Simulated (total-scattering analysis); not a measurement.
# Structure factor of liquid Cu₆₉Ni₃₁

600 atoms of liquid Cu₆₉Ni₃₁ at 1720 K were simulated by classical molecular dynamics, EAM Cu-Ni potential (Onat and Durukanoglu, J. Phys.: Condens. Matter 26, 035404 (2014)). The density is 7.64 g/cm³. All curves are averages over 8.0 ps. How it was made: 600 atoms placed at random at 7.95 g/cm³, melted at 2330 K for 8 ps, cooled at 100 K/ps. Whether it lies above its melting point isn't tested.

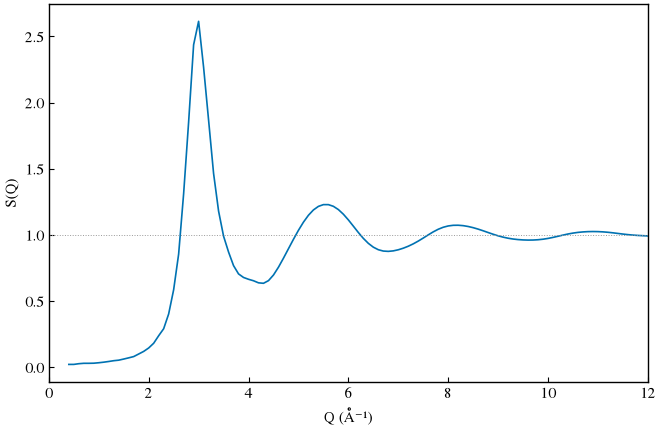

S(Q) has its highest peak at Q = 2.98 Å⁻¹, where it reaches about 2.6. The neutron curve nearly falls on the X-ray one that is drawn, although some pairs have other weights for each. The nearest neighbours lie 2.47 Å apart, so the product of peak position and distance is 7.4. Close-packed liquid metals have 7.3 to 7.8. Another peak follows at 5.5 Å⁻¹.

Measured cost: 30 s on 1 thread of Arm Neoverse V2, shared host (LAMMPS, dynamics of 28225 steps in all, Cu83Ni37, 600 atoms).
